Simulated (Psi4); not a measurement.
Energy and gradient calculation, with input and output: HO2 (charge −1)

System: HO2 (hydroperoxide(1-)), charge −1, SMILES [O-]O.
Method: HF/STO-3G, RHF (Psi4 1.11).

The geometry comes from this level: GFN2-xTB.

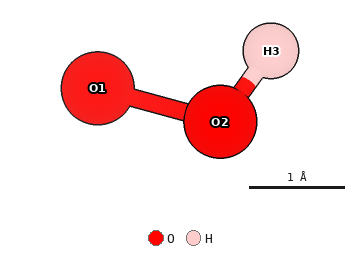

**Figure 1.** The structure as given in the input (ball-and-stick view, seen at a tilt; atoms are numbered from 1 in the order of the input). Bond lengths as drawn: H–O 0.96 Å and O–O 1.46 Å.

### Key numbers

| quantity | value |
| --- | --- |
| outcome | converged |
| total energy | −147.932375 hartree |
| basis functions | 11 |
| largest force | 3.308 eV/Å |
| HOMO | 5.19 eV |
| LUMO | 27.37 eV |
| hardware | 1 thread of Intel Xeon (Granite Rapids), 12 GiB of memory available, shared host |
| wall time | 1.2 s |
| peak memory | 0.18 GiB |

### Remarks

Also noted for this run: unbound anion.

### Input file (job.py)
```python
import psi4

psi4.set_memory('1600 MB')
psi4.set_num_threads(1)
psi4.core.set_output_file('output.dat', False)

with open('ho2.xyz') as f:
    atoms = ''.join(f.readlines()[2:])
geom = psi4.geometry('-1 1\n' + atoms + 'symmetry c1')

psi4.set_options({
    'puream': True,
    'e_convergence': 1e-09,
    'd_convergence': 1e-08,
    'scf_type': 'pk',
})

e_tot, wfn = psi4.gradient("hf/STO-3G", return_wfn=True)
psi4.oeprop(wfn, "MULLIKEN_CHARGES", "MAYER_INDICES", "DIPOLE", title="HF")
print('gradient / Eh bohr^-1')
print(e_tot.np.round(6))
print(f'energy = {wfn.energy():.10f} Eh')
```

### File ho2.xyz
```
3
HO2
O     -0.355040     1.013280    -0.080710
O     -0.244450    -0.436620    -0.180910
H      0.599490    -0.576670     0.261620
```

Launch command:
```bash
python job.py
```

### Output
```
gradient() will perform analytic gradient computation.

   => Loading Basis Set <=

    Name: STO-3G
    Role: ORBITAL
    Keyword: BASIS

         ---------------------------------------------------------
                                   SCF
                              RHF Reference
                        1 Threads,   1525 MiB Core
         ---------------------------------------------------------

  ==> Geometry <==

    Molecular point group: c1
    Full point group: Cs

    Geometry (in Angstrom), charge = -1, multiplicity = 1:

       Center              X                  Y                   Z               Mass
    ------------   -----------------  -----------------  -----------------  -----------------
         O           -0.054558543767     0.754904480622     0.000000000000    15.994914619570
         O           -0.005153602185    -0.701817644509    -0.000000000000    15.994914619570
         H            0.947675088160    -0.842526613145     0.000000000000     1.007825032230

  Running in c1 symmetry.

  Rotational constants: A =     20.16330  B =      0.94568  C =      0.90331 [cm^-1]
  Rotational constants: A = 604480.50384  B =  28350.73212  C =  27080.62413 [MHz]
  Nuclear repulsion =   29.875865342683984

  Charge       = -1
  Multiplicity = 1
  Electrons    = 18
  Nalpha       = 9
  Nbeta        = 9

  ==> Algorithm <==

  SCF Algorithm Type is PK.
  DIIS enabled.
  MOM disabled.
  Fractional occupation disabled.
  Guess Type is SAD.
  Energy threshold   = 1.00e-09
  Density threshold  = 1.00e-08
  Integral threshold = 1.00e-12

  ==> Primary Basis <==

  Basis Set: STO-3G
    Blend: STO-3G
    Number of shells: 7
    Number of basis functions: 11
    Number of Cartesian functions: 11
    Spherical Harmonics?: true
    Max angular momentum: 1

  ==> Integral Setup <==

  Using in-core PK algorithm.
   Calculation information:
      Number of atoms:                   3
      Number of AO shells:               7
      Number of primitives:             21
      Number of atomic orbitals:        11
      Number of basis functions:        11

      Integral cutoff                 1.00e-12
      Number of threads:                 1

  Performing in-core PK
  Using 4422 doubles for integral storage.
  We computed 390 shell quartets total.
  Whereas there are 406 unique shell quartets.

  ==> DiskJK: Disk-Based J/K Matrices <==

    J tasked:                  Yes
    K tasked:                  Yes
    wK tasked:                  No
    Memory [MiB]:             1144
    Schwarz Cutoff:          1E-12

  Minimum eigenvalue in the overlap matrix is 3.6876438906E-01.
  Reciprocal condition number of the overlap matrix is 2.1000564878E-01.
    Using symmetric orthogonalization.

  ==> Pre-Iterations <==

  SCF Guess: Superposition of Atomic Densities via on-the-fly atomic UHF (no occupation information).

   -------------------------
    Irrep   Nso     Nmo
   -------------------------
     A         11      11
   -------------------------
    Total      11      11
   -------------------------

  ==> Iterations <==

                        Total Energy        Delta E     RMS |[F,P]|

   @RHF iter SAD:  -146.62723433841174   -1.46627e+02   0.00000e+00
   @RHF iter   1:  -147.82888341798457   -1.20165e+00   2.62153e-02 DIIS/ADIIS
   @RHF iter   2:  -147.92419810012615   -9.53147e-02   7.67837e-03 DIIS/ADIIS
   @RHF iter   3:  -147.93219005529369   -7.99196e-03   1.16869e-03 DIIS/ADIIS
   @RHF iter   4:  -147.93236997713018   -1.79922e-04   1.61057e-04 DIIS/ADIIS
   @RHF iter   5:  -147.93237435731010   -4.38018e-06   3.91187e-05 DIIS
   @RHF iter   6:  -147.93237467718774   -3.19878e-07   1.07796e-05 DIIS
   @RHF iter   7:  -147.93237471054258   -3.33548e-08   3.77951e-06 DIIS
   @RHF iter   8:  -147.93237471589697   -5.35439e-09   1.07800e-06 DIIS
   @RHF iter   9:  -147.93237471628868   -3.91708e-10   2.23331e-07 DIIS
   @RHF iter  10:  -147.93237471630152   -1.28466e-11   8.30477e-09 DIIS
  Energy and wave function converged.

  ==> Post-Iterations <==

    Orbital Energies [Eh]
    ---------------------

    Doubly Occupied:

       1A    -19.791512     2A    -19.542632     3A     -0.893555
       4A     -0.566593     5A     -0.158439     6A     -0.035168
       7A      0.009790     8A      0.170724     9A      0.190747

    Virtual:

      10A      1.005686    11A      1.046340

    Final Occupation by Irrep:
              A
    DOCC [     9 ]
    NA   [     9 ]
    NB   [     9 ]

  @RHF Final Energy:  -147.93237471630152

   => Energetics <=

    Nuclear Repulsion Energy =             29.8758653426839835
    One-Electron Energy =                -274.3832040551235991
    Two-Electron Energy =                  96.5749639961380524
    Total Energy =                       -147.9323747163015526

Computation Completed

Properties will be evaluated at   0.000000,   0.000000,   0.000000 [a0]

Properties computed using the SCF density matrix

 Multipole Moments:

 ------------------------------------------------------------------------------------
     Multipole            Electronic (a.u.)      Nuclear  (a.u.)        Total (a.u.)
 ------------------------------------------------------------------------------------

 L = 1.  Multiply by 2.5417464519 to convert [e a0] to [Debye]
 Dipole X            :         -0.5791000            0.8881296            0.3090296
 Dipole Y            :          0.3864247           -0.7895879           -0.4031632
 Dipole Z            :         -0.0000000            0.0000000           -0.0000000
 Magnitude           :                                                    0.5079762

 ------------------------------------------------------------------------------------

	total time  =          0 seconds =       0.00 minutes

         ------------------------------------------------------------
                                   SCF GRAD
         ------------------------------------------------------------

  ==> Geometry <==

    Molecular point group: c1
    Full point group: Cs

    Geometry (in Angstrom), charge = -1, multiplicity = 1:

       Center              X                  Y                   Z               Mass
    ------------   -----------------  -----------------  -----------------  -----------------
         O           -0.054558543767     0.754904480622     0.000000000000    15.994914619570
         O           -0.005153602185    -0.701817644509    -0.000000000000    15.994914619570
         H            0.947675088160    -0.842526613145     0.000000000000     1.007825032230

  Nuclear repulsion =   29.875865342683984

  ==> Basis Set <==

  Basis Set: STO-3G
    Blend: STO-3G
    Number of shells: 7
    Number of basis functions: 11
    Number of Cartesian functions: 11
    Spherical Harmonics?: true
    Max angular momentum: 1

  ==> DirectJKGrad: Integral-Direct SCF Gradients <==

    Gradient:                    1
    J tasked:                  Yes
    K tasked:                  Yes
    wK tasked:                  No
    Integrals threads:           1
    Schwarz Cutoff:          1E-12

  -Total Gradient:
     Atom            X                  Y                   Z
    ------   -----------------  -----------------  -----------------
       1        0.007492672601    -0.000189086197     0.000000000000
       2        0.053492285990    -0.020262153140    -0.000000000000
       3       -0.060984958590     0.020451239337    -0.000000000000

	total time  =          0 seconds =       0.00 minutes

Properties will be evaluated at   0.000000,   0.000000,   0.000000 [a0]

Properties computed using the HF density matrix

 Multipole Moments:

 ------------------------------------------------------------------------------------
     Multipole            Electronic (a.u.)      Nuclear  (a.u.)        Total (a.u.)
 ------------------------------------------------------------------------------------

 L = 1.  Multiply by 2.5417464519 to convert [e a0] to [Debye]
 Dipole X            :         -0.5791000            0.8881296            0.3090296
 Dipole Y            :          0.3864247           -0.7895879           -0.4031632
 Dipole Z            :         -0.0000000            0.0000000           -0.0000000
 Magnitude           :                                                    0.5079762

 ------------------------------------------------------------------------------------
  Mulliken Charges: (a.u.)
   Center  Symbol    Alpha    Beta     Spin     Total
       1     O     4.29476  4.29476  0.00000 -0.58953
       2     O     4.21387  4.21387  0.00000 -0.42773
       3     H     0.49137  0.49137  0.00000  0.01726

   Total alpha =  9.00000, Total beta =  9.00000, Total charge = -1.00000

  Mayer Bond Indices:

  Irrep: 1 Size: 3 x 3

                 1                   2                   3

    1     0.00000000000000     0.83367293503339     0.01078797560101
    2     0.83367293503339     0.00000000000000     0.98891401782068
    3     0.01078797560101     0.98891401782068     0.00000000000000

  Atomic Valences:

 #  #
 Irrep: 1
      1:    0.844460910634398
      2:    1.822586952854063
      3:    0.999701993421688
```

### Standard output
```
gradient / Eh bohr^-1
[[ 0.007493 -0.000189  0.      ]
 [ 0.053492 -0.020262 -0.      ]
 [-0.060985  0.020451 -0.      ]]
energy = -147.9323747163 Eh
```

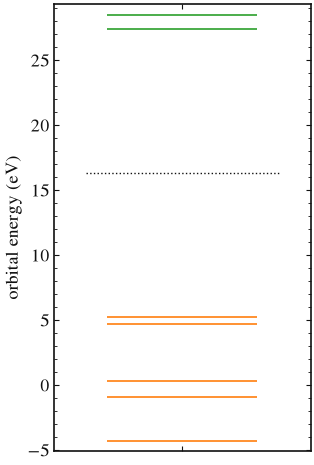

**Figure 2.** Orbital energies near the frontier; the dotted line parts filled from empty levels, and levels within 0.02 eV of each other stand side by side. Highest filled 5.19 eV, lowest empty 27.37 eV, 22.18 eV apart.

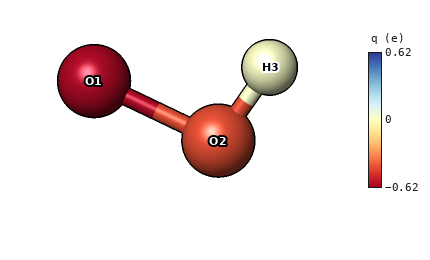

**Figure 3.** Mulliken charges, as the colour of each atom (ball-and-stick view, seen at a tilt; atoms are numbered from 1 in the order of the input). By element: O −0.59 to −0.43 and H +0.02 e.
